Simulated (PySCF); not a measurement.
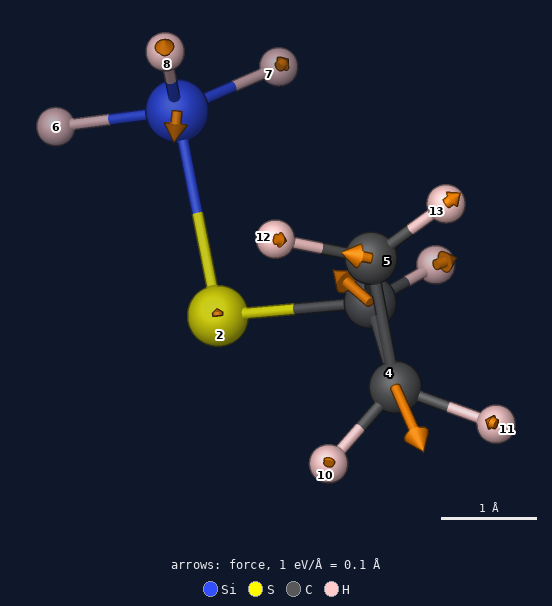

Starting geometry of C₃H₈SSi with the computed forces as orange arrows. Style: ball-and-stick. Shown from a free direction.

The start comes from GFN2-xTB. Its atoms were then displaced at random by about 0.03 Å.

Method: PBE0-D3(BJ)/def2-SVP geometry optimisation, gas phase in PySCF. 

Q: What follows when this structure is relaxed?

A: It isn't relaxed: the largest force vector, on a C atom, is 9.24 eV/Å. The final displacements follow the starting forces only in part (cosine between the two patterns 0.46). The largest move after the best rigid fit is that of an H atom, 0.16 Å. By element the largest moves are H 0.16 Å, Si 0.14 Å, C 0.11 Å, S 0.09 Å. Near-neighbour distances that change, for instance: C–C 1.341 → 1.500 Å, H–Si 1.393 → 1.494 Å, S–Si 2.241 → 2.145 Å, H–Si 1.416 → 1.495 Å. Among the angles between lasting bonds that change: C–C–H 125.3° → 117.1°, H–C–H 106.9° → 114.7°, S–Si–H 98.5° → 106.2°. The energy falls by 26.0 kcal/mol in 6 geometry steps. The run took 30 s on 1 thread of AMD EPYC 7R43 64-Core Processor (shared host).
